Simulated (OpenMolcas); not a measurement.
**Run report: C₇H₃F₅, single-point calculation (part 1 of 2)**

C₇H₃F₅ (2,3,4,5,6-pentafluorotoluene), computed with RI-MP2/ANO-RCC-VDZP, RHF, DKH2 (OpenMolcas 26.06).

The geometry comes from this level: GFN2-xTB.

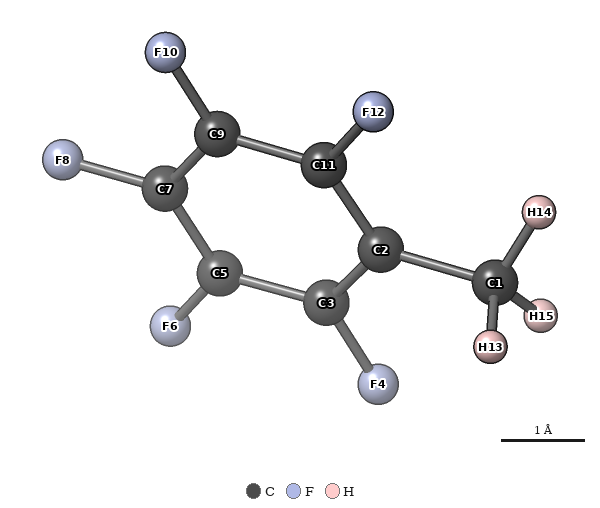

*The input geometry (ball-and-stick view, seen at a tilt; atoms are numbered from 1 in the order of the input).*

Bond lengths as drawn: C–C 1.39 to 1.49 Å, C–F 1.33 to 1.34 Å and C–H 1.09 Å.

**The input**
```
* C7H3F5 RI-MP2

&gateway
 coord
 15
 bohr
 C     -2.19812943    -3.37433276    -1.32885541
 C     -0.72769574    -1.12661692    -0.45746490
 C     -1.63948859     1.31918001    -0.77663964
 F     -3.87208662     1.65834806    -1.91523743
 C     -0.30143021     3.42732068     0.04251884
 F     -1.23538956     5.74389814    -0.30023969
 C      2.02542736     3.10967662     1.22518504
 F      3.32790219     5.11426030     2.02075973
 C      2.98370748     0.68538477     1.57023013
 F      5.21488821     0.36074872     2.69951156
 C      1.60288460    -1.38766369     0.73249564
 F      2.55232080    -3.70628205     1.07570770
 H     -3.43537092    -4.02817800     0.18254754
 H     -0.93065232    -4.91145489    -1.82619353
 H     -3.36690614    -2.88425119    -2.94432558
 basis
 ANO-RCC-VDZP
 group
 NoSym
 ricd

&seward

&scf
 prorbitals
 0

&mbpt2
 frozen
 13
```

Launch command:
```bash
export MOLCAS_MEM=1860
pymolcas job.input > job.log
```

**Log**
```
--- Start Module: gateway ---

                                              &GATEWAY

                       available to each process: 1.9 GB of memory, 1 thread

++    Symmetry information:
      ---------------------

                    Character Table for C1

                             E
                    a        1  x, y, xy, Rz, z, xz, Ry, yz, Rx, I
--

++    Basis set information:
      ----------------------

      Basis set label: C.ANO-RCC...3S2P1D.

      Electronic valence basis set:
      ------------------
      Associated Effective Charge   6.000000 au
      Associated Actual Charge      6.000000 au
      Nuclear Model: Point charge

      Shell  nPrim  nBasis  Cartesian Spherical Contaminant
         s      14       3        X
         p       9       2        X
         d       4       1                 X

      Basis set label: F.ANO-RCC...3S2P1D.

      Electronic valence basis set:
      ------------------
      Associated Effective Charge   9.000000 au
      Associated Actual Charge      9.000000 au
      Nuclear Model: Point charge

      Shell  nPrim  nBasis  Cartesian Spherical Contaminant
         s      14       3        X
         p       9       2        X
         d       4       1                 X

      Basis set label: C.ANO-RCC...3S2P1D.

      Electronic valence basis set:
      ------------------
      Associated Effective Charge   6.000000 au
      Associated Actual Charge      6.000000 au
      Nuclear Model: Point charge

      Shell  nPrim  nBasis  Cartesian Spherical Contaminant
         s      14       3        X
         p       9       2        X
         d       4       1                 X

      Basis set label: F.ANO-RCC...3S2P1D.

      Electronic valence basis set:
      ------------------
      Associated Effective Charge   9.000000 au
      Associated Actual Charge      9.000000 au
      Nuclear Model: Point charge

      Shell  nPrim  nBasis  Cartesian Spherical Contaminant
         s      14       3        X
         p       9       2        X
         d       4       1                 X

      Basis set label: C.ANO-RCC...3S2P1D.

      Electronic valence basis set:
      ------------------
      Associated Effective Charge   6.000000 au
      Associated Actual Charge      6.000000 au
      Nuclear Model: Point charge

      Shell  nPrim  nBasis  Cartesian Spherical Contaminant
         s      14       3        X
         p       9       2        X
         d       4       1                 X

      Basis set label: F.ANO-RCC...3S2P1D.

      Electronic valence basis set:
      ------------------
      Associated Effective Charge   9.000000 au
      Associated Actual Charge      9.000000 au
      Nuclear Model: Point charge

      Shell  nPrim  nBasis  Cartesian Spherical Contaminant
         s      14       3        X
         p       9       2        X
         d       4       1                 X

      Basis set label: C.ANO-RCC...3S2P1D.

      Electronic valence basis set:
      ------------------
      Associated Effective Charge   6.000000 au
      Associated Actual Charge      6.000000 au
      Nuclear Model: Point charge

      Shell  nPrim  nBasis  Cartesian Spherical Contaminant
         s      14       3        X
         p       9       2        X
         d       4       1                 X

      Basis set label: F.ANO-RCC...3S2P1D.

      Electronic valence basis set:
      ------------------
      Associated Effective Charge   9.000000 au
      Associated Actual Charge      9.000000 au
      Nuclear Model: Point charge

      Shell  nPrim  nBasis  Cartesian Spherical Contaminant
         s      14       3        X
         p       9       2        X
         d       4       1                 X

      Basis set label: C.ANO-RCC...3S2P1D.

      Electronic valence basis set:
      ------------------
      Associated Effective Charge   6.000000 au
      Associated Actual Charge      6.000000 au
      Nuclear Model: Point charge

      Shell  nPrim  nBasis  Cartesian Spherical Contaminant
         s      14       3        X
         p       9       2        X
         d       4       1                 X

      Basis set label: F.ANO-RCC...3S2P1D.

      Electronic valence basis set:
      ------------------
      Associated Effective Charge   9.000000 au
      Associated Actual Charge      9.000000 au
      Nuclear Model: Point charge

      Shell  nPrim  nBasis  Cartesian Spherical Contaminant
         s      14       3        X
         p       9       2        X
         d       4       1                 X

      Basis set label: H.ANO-RCC...2S1P.

      Electronic valence basis set:
      ------------------
      Associated Effective Charge   1.000000 au
      Associated Actual Charge      1.000000 au
      Nuclear Model: Point charge

      Shell  nPrim  nBasis  Cartesian Spherical Contaminant
         s       8       2        X
         p       4       1        X
--

++    Molecular structure info:
      -------------------------

                    ************************************************
                    **** Cartesian Coordinates / bohr, angstrom ****
                    ************************************************

     Center  Label                x              y              z                     x              y              z
        1      C1              -2.198129      -3.374333      -1.328855             -1.163200      -1.785620      -0.703200
        2      C2              -0.727696      -1.126617      -0.457465             -0.385080      -0.596180      -0.242080
        3      C3              -1.639489       1.319180      -0.776640             -0.867580       0.698080      -0.410980
        4      F4              -3.872087       1.658348      -1.915237             -2.049020       0.877560      -1.013500
        5      C5              -0.301430       3.427321       0.042519             -0.159510       1.813660       0.022500
        6      F6              -1.235390       5.743898      -0.300240             -0.653740       3.039540      -0.158880
        7      C7               2.025427       3.109677       1.225185              1.071810       1.645570       0.648340
        8      F8               3.327902       5.114260       2.020760              1.761050       2.706350       1.069340
        9      C9               2.983707       0.685385       1.570230              1.578910       0.362690       0.830930
       10      F10              5.214888       0.360749       2.699512              2.759600       0.190900       1.428520
       11      C11              1.602885      -1.387664       0.732496              0.848210      -0.734320       0.387620
       12      F12              2.552321      -3.706282       1.075708              1.350630      -1.961280       0.569240
       13      H13             -3.435371      -4.028178       0.182548             -1.817920      -2.131620       0.096600
       14      H14             -0.930652      -4.911455      -1.826194             -0.492480      -2.599030      -0.966380
       15      H15             -3.366906      -2.884251      -2.944326             -1.781690      -1.526280      -1.558070

                    ***************************************
                    *    InterNuclear Distances / bohr    *
                    ***************************************

               1 C1            2 C2            3 C3            4 F4            5 C5            6 F6
    1 C1       0.000000
    2 C2       2.823778        0.000000
    3 C3       4.758790        2.629669        0.000000
    4 F4       5.336090        4.446158        2.529018        0.000000
    5 C5       7.193096        4.601090        2.627866        4.439782        0.000000
    6 F6       9.226432        6.891041        4.468600        5.123681        2.521169        0.000000
    7 C7       8.148861        5.325146        4.543654        6.837344        2.629423        4.460826
    8 F8      10.668325        7.844617        6.848580        8.903665        4.464444        5.158208
    9 C9       7.192874        4.601023        5.223355        7.752229        4.543594        6.847481
   10 F10      9.226668        6.891521        7.744979       10.273888        6.847864        8.920924
   11 C11      4.758543        2.629783        4.485251        6.801764        5.223654        7.744774
   12 F12      5.334688        4.445649        6.801303        8.888083        7.752397       10.273553
   13 H13      2.059762        4.019972        5.721842        6.076841        8.088613       10.028284
   14 H14      2.053433        4.029840        6.358052        7.198769        8.568733       10.768377
   15 H15      2.053281        4.029787        5.035044        4.685023        7.625898        9.272514

               7 C7            8 F8            9 C9           10 F10          11 C11          12 F12
    7 C7       0.000000
    8 F8       2.519471        0.000000
    9 C9       2.629553        4.465018        0.000000
   10 F10      4.461267        5.159195        2.521673        0.000000
   11 C11      4.543936        6.849111        2.627927        4.469079        0.000000
   12 F12      6.837928        8.904865        4.440426        5.125109        2.528876        0.000000
   13 H13      9.047452       11.519768        8.083805       10.021216        5.714786        6.062492
   14 H14      9.076776       11.552026        7.627747        9.276088        5.038135        4.690903
   15 H15      9.076852       11.552001        8.570520       10.771728        6.360630        7.202336

              13 H13          14 H14          15 H15
   13 H13      0.000000
   14 H14      3.329990        0.000000
   15 H15      3.330254        3.360819        0.000000

                    *******************************************
                    *    InterNuclear Distances / angstrom    *
                    *******************************************

               1 C1            2 C2            3 C3            4 F4            5 C5            6 F6
    1 C1       0.000000
    2 C2       1.494279        0.000000
    3 C3       2.518243        1.391561        0.000000
    4 F4       2.823737        2.352806        1.338299        0.000000
    5 C5       3.806422        2.434792        1.390607        2.349431        0.000000
    6 F6       4.882418        3.646582        2.364681        2.711335        1.334145        0.000000
    7 C7       4.312191        2.817946        2.404398        3.618167        1.391431        2.360568
    8 F8       5.645434        4.151193        3.624112        4.711616        2.362482        2.729606
    9 C9       3.806305        2.434756        2.764080        4.102303        2.404366        3.623531
   10 F10      4.882542        3.646836        4.098466        5.436708        3.623734        4.720750
   11 C11      2.518112        1.391621        2.373493        3.599338        2.764238        4.098358
   12 F12      2.822995        2.352536        3.599095        4.703371        4.102392        5.436530
   13 H13      1.089979        2.127278        3.027868        3.215726        4.280309        5.306739
   14 H14      1.086630        2.132499        3.364536        3.809425        4.534378        5.698380
   15 H15      1.086550        2.132472        2.664431        2.479207        4.035451        4.906803

               7 C7            8 F8            9 C9           10 F10          11 C11          12 F12
    7 C7       0.000000
    8 F8       1.333247        0.000000
    9 C9       1.391499        2.362786        0.000000
   10 F10      2.360801        2.730128        1.334412        0.000000
   11 C11      2.404547        3.624394        1.390639        2.364935        0.000000
   12 F12      3.618475        4.712252        2.349772        2.712091        1.338224        0.000000
   13 H13      4.787705        6.095999        4.277765        5.302999        3.024134        3.208132
   14 H14      4.803223        6.113069        4.036430        4.908694        2.666066        2.482319
   15 H15      4.803263        6.113055        4.535324        5.700153        3.365900        3.811312

              13 H13          14 H14          15 H15
   13 H13      0.000000
   14 H14      1.762155        0.000000
   15 H15      1.762295        1.778469        0.000000

                    **************************************
                    *    Valence Bond Angles / degree    *
                    **************************************
                          Atom centers                 Phi
                      2 C2       1 C1      13 H13      109.82
                      2 C2       1 C1      14 H14      110.44
                      2 C2       1 C1      15 H15      110.44
                     13 H13      1 C1      14 H14      108.11
                     13 H13      1 C1      15 H15      108.13
                     14 H14      1 C1      15 H15      109.84
                      1 C1       2 C2       3 C3       121.49
                      1 C1       2 C2      11 C11      121.47
                      3 C3       2 C2      11 C11      117.03
                      2 C2       3 C3       4 F4       119.04
                      2 C2       3 C3       5 C5       122.12
                      4 F4       3 C3       5 C5       118.83
                      3 C3       5 C5       6 F6       120.41
                      3 C3       5 C5       7 C7       119.60
                      6 F6       5 C5       7 C7       120.00
                      5 C5       7 C7       8 F8       120.22
                      5 C5       7 C7       9 C9       119.53
                      8 F8       7 C7       9 C9       120.25
                      7 C7       9 C9      10 F10      119.99
                      7 C7       9 C9      11 C11      119.60
                     10 F10      9 C9      11 C11      120.41
                      2 C2      11 C11      9 C9       122.11
                      2 C2      11 C11     12 F12      119.02
                      9 C9      11 C11     12 F12      118.86

           ***************************************************************
           *              Valence Dihedral Angles / degree               *
           ***************************************************************
                    Atom centers                       Phi1     Phi2     Theta
           3 C3       2 C2       1 C1      13 H13       121.49   109.82   -89.92
           3 C3       2 C2       1 C1      14 H14       121.49   110.44   150.94
           3 C3       2 C2       1 C1      15 H15       121.49   110.44    29.24
          11 C11      2 C2       1 C1      13 H13       121.47   109.82    89.41
          11 C11      2 C2       1 C1      14 H14       121.47   110.44   -29.72
          11 C11      2 C2       1 C1      15 H15       121.47   110.44  -151.42
           1 C1       2 C2       3 C3       4 F4        121.49   119.04    -0.73
           1 C1       2 C2       3 C3       5 C5        121.49   122.12   179.48
           1 C1       2 C2      11 C11      9 C9        121.47   122.11  -179.51
           1 C1       2 C2      11 C11     12 F12       121.47   119.02     0.71
           3 C3       2 C2      11 C11      9 C9        117.03   122.11    -0.15
           3 C3       2 C2      11 C11     12 F12       117.03   119.02  -179.92
           4 F4       3 C3       2 C2      11 C11       119.04   117.03   179.90
           5 C5       3 C3       2 C2      11 C11       122.12   117.03     0.12
           2 C2       3 C3       5 C5       6 F6        122.12   120.41   179.90
           2 C2       3 C3       5 C5       7 C7        122.12   119.60    -0.08
           4 F4       3 C3       5 C5       6 F6        118.83   120.41     0.11
           4 F4       3 C3       5 C5       7 C7        118.83   119.60  -179.86
           3 C3       5 C5       7 C7       8 F8        119.60   120.22  -179.97
           3 C3       5 C5       7 C7       9 C9        119.60   119.53     0.06
           6 F6       5 C5       7 C7       8 F8        120.00   120.22     0.05
           6 F6       5 C5       7 C7       9 C9        120.00   119.53  -179.92
           5 C5       7 C7       9 C9      10 F10       119.53   119.99   179.92
           5 C5       7 C7       9 C9      11 C11       119.53   119.60    -0.09
           8 F8       7 C7       9 C9      10 F10       120.25   119.99    -0.05
           8 F8       7 C7       9 C9      11 C11       120.25   119.60   179.94
           7 C7       9 C9      11 C11     12 F12       119.60   118.86   179.91
          10 F10      9 C9      11 C11     12 F12       120.41   118.86    -0.10
           2 C2      11 C11      9 C9       7 C7        122.11   119.60     0.14
           2 C2      11 C11      9 C9      10 F10       122.11   120.41  -179.87
--

            Nuclear Potential Energy            730.42404692 au

--- Stop Module: gateway /rc=_RC_ALL_IS_WELL_ ---
--- Module gateway spent 1 second ---

--- Start Module: seward ---

                                              &SEWARD

                       available to each process: 1.9 GB of memory, 1 thread
```

Cost: the OpenMolcas run behind this (15 atoms in its input) needed 38 s of wall time on one thread of Arm Neoverse V1. The host was shared with other jobs, which can slow a run.
